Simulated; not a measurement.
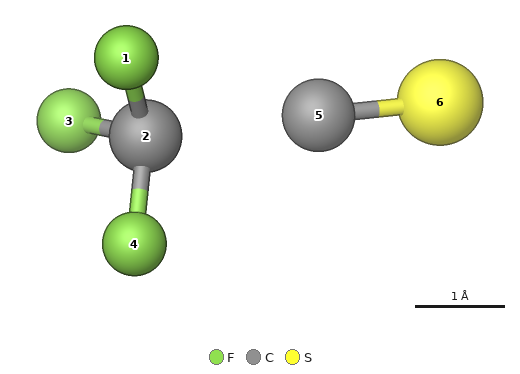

Figure 1. The structure (ball-and-stick view, seen at a tilt; atoms are numbered from 1 in the order of the input). Bond lengths as drawn: C–F 1.32 Å and C–S 1.49 Å.

**Single-point calculation of C2F3S (charge +1)**

The run: single-point calculation of C2F3S, charge +1. Method and program: RPBE/aug-cc-pVDZ, RKS.

**The input**
```yaml
crystal:
  periodic: [false, false, false]
  atoms:
    - {symbol: F, position_ang: [1.369490, -0.578840, 0.552180]}
    - {symbol: C, position_ang: [0.386740, -0.254320, -0.266070]}
    - {symbol: F, position_ang: [-0.119200, -1.346670, -0.810480]}
    - {symbol: F, position_ang: [0.840650, 0.544160, -1.216320]}
    - {symbol: C, position_ang: [-1.132940, 0.749540, 0.808160]}
    - {symbol: S, position_ang: [-2.214630, 1.460390, 1.543670]}
basis:
  gaussian: {orbitals: aug-cc-pVDZ}
total_charge: 1
hamiltonian: {xc: {name: RPBE}}
```

Run on 1 thread of Intel Xeon @ 2.70GHz, 189 GiB of memory available, shared host.

Launched with:
```bash
dft run molecule.yaml --threads 1 --pin off --max-ram 2610MiB --events-out events.jsonl --progress --plain --runs-dir runs
```

**Output**
```
Functional definition: RPBE
  name "RPBE"
  parameter kappa = 0.804
  parameter beta = 0.06672455060314922
  exchange = rpbe_x(kappa = kappa, mu = beta*pi^2/3)
  correlation = pbe_c(beta = beta)
1336 factors; their error is unknown
mean field evaluation 1: about -21030.7217 eV, gradient 9.1e1 eV
mean field evaluation 2: about -20978.1920 eV, gradient 1.6e2 eV
mean field evaluation 4: about -21046.1263 eV, gradient 2.7e1 eV
mean field evaluation 8: about -21048.0522 eV, gradient 8.8e-2 eV
mean field evaluation 16: about -21048.0013 eV, gradient 1.1e-4 eV
mean field -21048.00127598 eV, -773.4997800446 hartree, gradient 6.8e-5 eV, S^2 0.000000; 0 other end points of the search recorded, 0 dependent functions left out
reference -21048.00132842 eV, -773.4997819716 hartree; 27, 27 occupied and 115, 115 virtual orbitals, 1336 factors
Total energy: -21048.00132842 eV, -773.4997819716 hartree
```

**Key numbers**

| quantity | value |
| --- | --- |
| outcome | converged |
| total energy | −773.499782 hartree |
| basis functions | 142 |
| SCF solution under orbital rotations | stable |
| wall time | 5.7 s |
| peak memory | 0.18 GiB |
